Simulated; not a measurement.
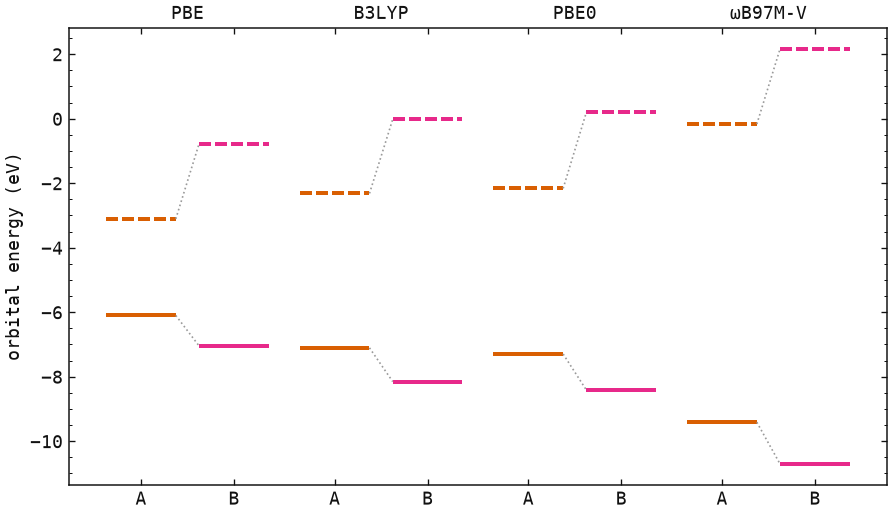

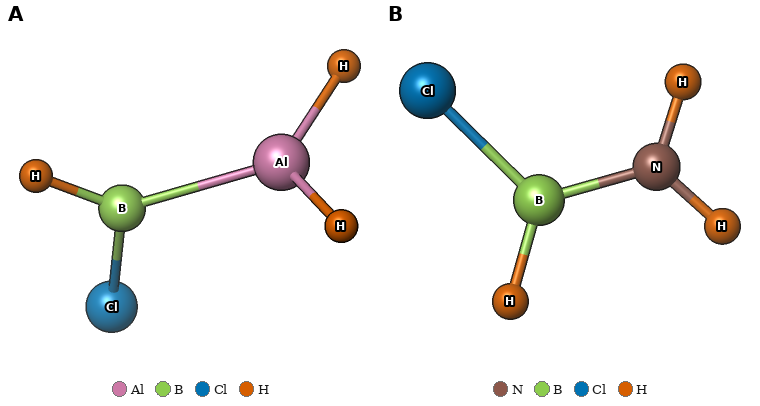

One change: A, AlBH₃Cl (SMILES [AlH2][BH]Cl), becomes B, BNH₃Cl (SMILES NBCl). AlH₂ on B is replaced by NH₂. HOMO (solid) and LUMO (dashed) computed in def2-TZVPP at PBE0-D4/def2-TZVP geometries, both minima by their frequencies, gas phase. Empty levels above zero depend strongly on the basis.

What does the change do to HOMO and LUMO?

PBE: the HOMO falls by 0.94 eV, the LUMO rises by 2.33 eV, and the separation goes from 3.00 to 6.27 eV. B3LYP: the HOMO falls by 1.05 eV, the LUMO rises by 2.30 eV, and the separation goes from 4.79 to 8.14 eV. PBE0: the HOMO falls by 1.12 eV, the LUMO rises by 2.37 eV, and the separation goes from 5.14 to 8.62 eV. ωB97M-V: the HOMO falls by 1.30 eV, the LUMO rises by 2.33 eV, and the separation goes from 9.25 to 12.88 eV.

Do the functionals agree on the effect?

They agree on the direction for both levels; the HOMO shift lies between −1.30 and −0.94 eV and the LUMO shift between 2.30 and 2.37 eV, while the separations themselves differ by up to 6.6 eV between functionals.
